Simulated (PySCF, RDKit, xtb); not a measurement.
# Which structure has the formula CH4BF?, part 3 of 3

Task: start from the formula CH4BF, draw up candidate structures, narrow them down in stages, and characterise the one that lies lowest at 298.15 K.

xtb, the unnamed code and PySCF; isolated molecules. The steps go on from the part before.

## (14) Electronic excitations (TD-PBE0/def2-SVPD)

An in-house driver calls PySCF's response routines at TD-PBE0/def2-SVPD; it has no typed input.

Output:

```text
coarse grid: 5744 points
cycle   1  E = -164.8969189008  dE =  4.507e-02  |g| = 4.488e-01  |ddm| = 2.806e+00
cycle   2  E = -164.8683362893  dE =  2.858e-02  |g| = 6.257e-01  |ddm| = 8.739e-01
cycle   3  E = -164.9366753158  dE = -6.834e-02  |g| = 6.553e-02  |ddm| = 4.573e-01
cycle   4  E = -164.9375216153  dE = -8.463e-04  |g| = 1.646e-02  |ddm| = 6.683e-02
cycle   5  E = -164.9375864462  dE = -6.483e-05  |g| = 1.530e-03  |ddm| = 1.662e-02
cycle   6  E = -164.9375870654  dE = -6.192e-07  |g| = 2.129e-04  |ddm| = 2.144e-03
final grid: 55512 points
cycle   7  E = -164.9584935352  dE = -2.075e-05  |g| = 4.593e-03  |ddm| = 3.894e-02
cycle   8  E = -164.9584927145  dE =  8.207e-07  |g| = 4.984e-03  |ddm| = 9.288e-03
cycle   9  E = -164.9584990287  dE = -6.314e-06  |g| = 1.077e-04  |ddm| = 4.576e-03
cycle  10  E = -164.9584990315  dE = -2.842e-09  |g| = 5.392e-05  |ddm| = 2.632e-04
cycle  11  E = -164.9584990324  dE = -8.386e-10  |g| = 4.831e-06  |ddm| = 8.003e-05
converged SCF energy = -164.9584990324

Static polarisability (au): isotropic 28.760, principal 25.067 29.107 32.105

Singlet excitations
state   eV       nm        f      main configurations
  1   6.4454    192.4   0.00163   H->L 0.99
  2   8.4791    146.2   0.00611   H->L+1 0.99
  3   8.8591    140.0   0.01950   H-1->L 0.98
  4   9.3855    132.1   0.08780   H->L+2 0.95
  5   9.6015    129.1   0.18278   H-2->L 0.94
  6   9.8786    125.5   0.01427   H-3->L 0.91
  7  10.0382    123.5   0.12481   H->L+3 0.94
  8  10.3765    119.5   0.10241   H-1->L+1 0.94

Triplet excitations (Tamm-Dancoff, eV): 5.8028 8.0363 8.2378
```

Wall time 3.9 s (2 threads of Intel Xeon 6975P-C (Granite Rapids), shared host); peak memory 0.34 GiB.

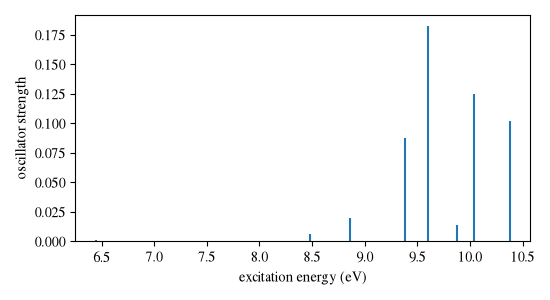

Vertical excitations as sticks.

The roots found:

```csv
excited state,energy (eV),strength
1,6.445,0.0016
2,8.479,0.0061
3,8.859,0.0195
4,9.386,0.0878
5,9.601,0.1828
6,9.879,0.0143
7,10.038,0.1248
8,10.377,0.1024
```

## (15) NMR shieldings (GIAO PBE0/pcSseg-1)

An in-house driver calls PySCF's response routines at GIAO PBE0/pcSseg-1; it has no typed input.

Output:

```text
coarse grid: 5744 points
cycle   1  E = -164.9958457552  dE =  6.412e-02  |g| = 4.838e-01  |ddm| = 2.034e+00
cycle   2  E = -164.9652183257  dE =  3.063e-02  |g| = 6.789e-01  |ddm| = 7.558e-01
cycle   3  E = -165.0388542922  dE = -7.364e-02  |g| = 6.660e-02  |ddm| = 4.538e-01
cycle   4  E = -165.0397106131  dE = -8.563e-04  |g| = 1.763e-02  |ddm| = 4.985e-02
cycle   5  E = -165.0397791235  dE = -6.851e-05  |g| = 1.561e-03  |ddm| = 1.357e-02
cycle   6  E = -165.0397797664  dE = -6.429e-07  |g| = 3.482e-04  |ddm| = 1.830e-03
final grid: 55512 points
cycle   7  E = -165.0600366407  dE = -2.520e-05  |g| = 5.001e-03  |ddm| = 1.285e-02
cycle   8  E = -165.0600356832  dE =  9.575e-07  |g| = 5.448e-03  |ddm| = 7.596e-03
cycle   9  E = -165.0600424989  dE = -6.816e-06  |g| = 2.316e-04  |ddm| = 3.832e-03
cycle  10  E = -165.0600425058  dE = -6.930e-09  |g| = 1.638e-04  |ddm| = 2.252e-04
cycle  11  E = -165.0600425100  dE = -4.216e-09  |g| = 3.123e-05  |ddm| = 9.898e-05
cycle  12  E = -165.0600425102  dE = -2.029e-10  |g| = 4.316e-06  |ddm| = 2.843e-05
converged SCF energy = -165.0600425102

GIAO shielding tensors (ppm)
atom      isotropic    diamagn.    paramagn.     s11        s22        s33       span
  0 C      174.714     254.976     -80.262    150.454    178.733    194.955     44.501
  1 B       43.376     188.976    -145.600    -21.613     64.279     87.462    109.074
  2 F      165.328     469.899    -304.571    -32.149     53.366    474.768    506.917
  3 H       30.648      31.430      -0.781     27.221     28.728     35.996      8.774
  4 H       30.533      31.901      -1.368     27.429     28.269     35.901      8.472
  5 H       30.534      27.278       3.256     27.429     28.270     35.903      8.473
  6 H       25.745      28.084      -2.339     24.154     24.568     28.513      4.359
```

Wall time 2.8 s (2 threads of Intel Xeon 6975P-C (Granite Rapids), shared host); peak memory 0.28 GiB.

Isotropic shieldings, averaged over atoms that the bond graph makes equivalent (absolute, not shifts):

```csv
atoms,shielding (ppm)
C1,174.7
B2,43.4
F3,165.3
"H4, H5, H6",30.57
H7,25.74
```

## (16) The cation at the same geometry (PBE0/def2-TZVPD)

Contents of calc.py:

```python
from pyscf import gto, dft

mol = gto.M(
    atom=[
    ('C', (0.473373, -2.139640, 0.120851)),
    ('B', (-0.879331, -1.847346, 0.835399)),
    ('F', (-1.956037, -1.517855, 0.135700)),
    ('H', (0.429930, -2.044297, -0.973358)),
    ('H', (1.250563, -1.461373, 0.513686)),
    ('H', (0.815195, -3.155886, 0.383201)),
    ('H', (-1.023702, -1.902369, 2.039716)),
],
    basis='def2-tzvpd',
    spin=1,
    max_memory=3720,
    verbose=3,
    charge=1,
)

mf = dft.UKS(mol)
mf.xc = 'pbe0'
mf = mf.density_fit(auxbasis='def2-universal-jkfit')
mf.max_cycle = 100
mf.conv_tol = 1e-09
mf.grids.level = 3
mf.kernel()
if not mf.converged:
    mf = mf.newton().run(mf.mo_coeff, mf.mo_occ)
for _ in range(3):
    mo, _, stable, _ = mf.stability(return_status=True)
    if stable:
        break
    mf.kernel(mf.make_rdm1(mo, mf.mo_occ))

etot = mf.e_tot
print('E(%s) = %.9f' % ('PBE0', etot))
```

The run is started by

```
$ OMP_NUM_THREADS=2 python calc.py
```

Output:

```text
<dir> SyntaxWarning: invalid escape sequence '\W'
  S = {(paw_set(r)[0], bool(re.search(r"spin_orbit\W+true|paw_fr", str((r.get("files") or {}).get("input") or "")) or re.search("(?i)spin.orbit\W+(value\W+)?(true|yes)|value\W+spin-orbit", json.dumps(r.get("inputs"), default=str)))) for r in records}

WARN: HOMO -0.363089046384864 >= LUMO -0.363089046384864

converged SCF energy = -164.718512332741  <S^2> = 0.75597864  2S+1 = 2.0059697
<class 'pyscf.df.df_jk.DFUKS'> wavefunction is stable in the internal stability analysis
E(PBE0) = -164.718512333
```

Wall time 62 s (2 threads of Intel Xeon 6975P-C (Granite Rapids), shared host); peak memory 0.63 GiB.

## (17) The anion at the same geometry (PBE0/def2-TZVPD)

Contents of calc.py:

```python
from pyscf import gto, dft

mol = gto.M(
    atom=[
    ('C', (0.473373, -2.139640, 0.120851)),
    ('B', (-0.879331, -1.847346, 0.835399)),
    ('F', (-1.956037, -1.517855, 0.135700)),
    ('H', (0.429930, -2.044297, -0.973358)),
    ('H', (1.250563, -1.461373, 0.513686)),
    ('H', (0.815195, -3.155886, 0.383201)),
    ('H', (-1.023702, -1.902369, 2.039716)),
],
    charge=-1,
    basis='def2-tzvpd',
    spin=1,
    max_memory=3720,
    verbose=3,
)

calc0 = dft.UKS(mol, xc='pbe0')
calc0 = calc0.density_fit(auxbasis='def2-universal-jkfit')
calc0.max_cycle = 100
calc0.conv_tol = 1e-09
calc0.grids.level = 3
calc0.kernel()
if not calc0.converged:
    calc0 = calc0.newton().run(calc0.mo_coeff, calc0.mo_occ)
for _ in range(3):
    mo, _, stable, _ = calc0.stability(return_status=True)
    if stable:
        break
    calc0.kernel(calc0.make_rdm1(mo, calc0.mo_occ))

e_tot = calc0.e_tot
print(f'total energy: {e_tot:.8f} hartree')
```

The run is started by

```
$ OMP_NUM_THREADS=2 python calc.py
```

Output:

```text
<dir> SyntaxWarning: invalid escape sequence '\W'
  S = {(paw_set(r)[0], bool(re.search(r"spin_orbit\W+true|paw_fr", str((r.get("files") or {}).get("input") or "")) or re.search("(?i)spin.orbit\W+(value\W+)?(true|yes)|value\W+spin-orbit", json.dumps(r.get("inputs"), default=str)))) for r in records}

WARN: HOMO -0.0736829100174816 >= LUMO -0.0736829100174816

converged SCF energy = -165.110662859203  <S^2> = 0.7500798  2S+1 = 2.0000798
<class 'pyscf.df.df_jk.DFUKS'> wavefunction is stable in the internal stability analysis
total energy: -165.11066286 hartree
```

It took 51 s on 2 threads of Intel Xeon 6975P-C (Granite Rapids), shared host; peak memory 0.63 GiB.

## (18) The triplet at the same geometry (PBE0/def2-TZVPD)

Contents of run.py:

```python
from pyscf import gto, dft

mol = gto.M(
    atom='''
C      0.473373    -2.139640     0.120851
B     -0.879331    -1.847346     0.835399
F     -1.956037    -1.517855     0.135700
H      0.429930    -2.044297    -0.973358
H      1.250563    -1.461373     0.513686
H      0.815195    -3.155886     0.383201
H     -1.023702    -1.902369     2.039716
''',
    spin=2,
    basis='def2-tzvpd',
    max_memory=3720,
    charge=0,
    verbose=3,
)

calc0 = dft.UKS(mol)
calc0.xc = 'pbe0'
calc0 = calc0.density_fit(auxbasis='def2-universal-jkfit')
calc0.max_cycle = 100
calc0.conv_tol = 1e-09
calc0.grids.level = 3
calc0.kernel()
if not calc0.converged:
    calc0 = calc0.newton().run(calc0.mo_coeff, calc0.mo_occ)
for _ in range(3):
    mo, _, stable, _ = calc0.stability(return_status=True)
    if stable:
        break
    calc0.kernel(calc0.make_rdm1(mo, calc0.mo_occ))

energy = calc0.e_tot
print(f'total energy: {energy:.8f} hartree')
```

The run is started by

```
$ OMP_NUM_THREADS=2 python run.py
```

Output:

```text
<dir> SyntaxWarning: invalid escape sequence '\W'
  S = {(paw_set(r)[0], bool(re.search(r"spin_orbit\W+true|paw_fr", str((r.get("files") or {}).get("input") or "")) or re.search("(?i)spin.orbit\W+(value\W+)?(true|yes)|value\W+spin-orbit", json.dumps(r.get("inputs"), default=str)))) for r in records}

WARN: HOMO -0.0736829100174745 >= LUMO -0.363089046384864

WARN: HOMO -0.0933655657866943 >= LUMO -0.207551821048419

WARN: HOMO -0.111532566750228 >= LUMO -0.239804602556163

WARN: HOMO -0.12295392480187 >= LUMO -0.24900293803303

WARN: HOMO -0.123064168207737 >= LUMO -0.244088602768123

WARN: HOMO -0.121327816198587 >= LUMO -0.24213177514957

WARN: HOMO -0.121798081083995 >= LUMO -0.242268462485665

WARN: HOMO -0.121753351564937 >= LUMO -0.242202363043823

WARN: HOMO -0.121778561199097 >= LUMO -0.242205517698032

WARN: HOMO -0.121778111799571 >= LUMO -0.242208400412277

WARN: HOMO -0.121780139912769 >= LUMO -0.242210803051197

WARN: HOMO -0.121780440456817 >= LUMO -0.242210607328737

converged SCF energy = -164.929811427688  <S^2> = 2.0047501  2S+1 = 3.003165
<class 'pyscf.df.df_jk.DFUKS'> wavefunction is stable in the internal stability analysis
total energy: -164.92981143 hartree
```

Wall time 62 s (2 threads of Intel Xeon 6975P-C (Granite Rapids), shared host); peak memory 0.63 GiB.

## (19) Stability of the closed-shell solution (PBE0/def2-SVP)

Contents of geometry.xyz:

```xyz
7

C      0.473373    -2.139640     0.120851
B     -0.879331    -1.847346     0.835399
F     -1.956037    -1.517855     0.135700
H      0.429930    -2.044297    -0.973358
H      1.250563    -1.461373     0.513686
H      0.815195    -3.155886     0.383201
H     -1.023702    -1.902369     2.039716
```

Contents of calc.py:

```python
# CBF
from pyscf import gto, dft

mol = gto.M(
    atom='geometry.xyz',
    charge=0,
    max_memory=3720,
    verbose=3,
    basis='def2-svp',
)

myscf = dft.RKS(mol, xc='pbe0')
myscf = myscf.density_fit(auxbasis='def2-universal-jkfit')
myscf.max_cycle = 100
myscf.grids.level = 3
myscf.kernel()
if not myscf.converged:
    myscf = myscf.newton().run(myscf.mo_coeff, myscf.mo_occ)

e_final = myscf.e_tot
print('Final energy', e_final)
mo_i, mo_e, stable_i, stable_e = myscf.stability(internal=True, external=True, return_status=True)
print('stable: internal', stable_i, 'external', stable_e)
```

The run is started by

```
$ OMP_NUM_THREADS=2 python calc.py
```

Output:

```text
<dir> SyntaxWarning: invalid escape sequence '\W'
  S = {(paw_set(r)[0], bool(re.search(r"spin_orbit\W+true|paw_fr", str((r.get("files") or {}).get("input") or "")) or re.search("(?i)spin.orbit\W+(value\W+)?(true|yes)|value\W+spin-orbit", json.dumps(r.get("inputs"), default=str)))) for r in records}
converged SCF energy = -164.950334215213
Final energy -164.9503342152132
<class 'pyscf.df.df_jk.DFRKS'> wavefunction is stable in the internal stability analysis
<class 'pyscf.df.df_jk.DFRKS'> wavefunction is stable in the real -> complex stability analysis
<class 'pyscf.df.df_jk.DFRKS'> wavefunction is stable in the RHF/RKS -> UHF/UKS stability analysis
stable: internal True external True
```

Wall time 16 s (2 threads of Intel Xeon 6975P-C (Granite Rapids), shared host); peak memory 0.39 GiB.

## (20) Results

What follows sums up all 3 parts.

| quantity | value |
| --- | --- |
| lowest structure found | CBF, singlet, Cs |
| next finalist | BCF, singlet, 60.4 kcal/mol higher in G |
| share at equilibrium, among the finalists | 100.0 % |
| funnel | 15 starts, 4 minima at GFN2-xTB from these starts (6 with those found later), 5 screening runs, 3 relaxed, 3 ranked |
| harmonic wavenumbers, lowest and highest (PBE0-D4/def2-SVP) | 61 and 3175 cm⁻¹ |
| rotational constants, same geometry | 1.64, 0.29, 0.2581 cm⁻¹ |
| lowest excitation (TD-PBE0/def2-SVPD) | 6.45 eV (f = 0.002) |
| strongest of the states computed, same level | 9.60 eV (f = 0.183) |
| lowest triplet excitation, same level, Tamm-Dancoff | 5.80 eV |

`CBF` comes out lowest. The margin of 60.4 kcal/mol over the next finalist is beyond the usual error of the last level; it says nothing of structures that weren't ranked. r2SCAN-D4/def2-SVP, PBE0-D4/def2-SVP, HF/def2-TZVP and MP2/def2-TZVP already put its bonding pattern lowest among the structures in one piece. The search is not exhaustive (a finite list of starts, one conformer a finalist), so a lower isomer can't be ruled out. Patterns outside the rules of the enumeration were met only by chance.
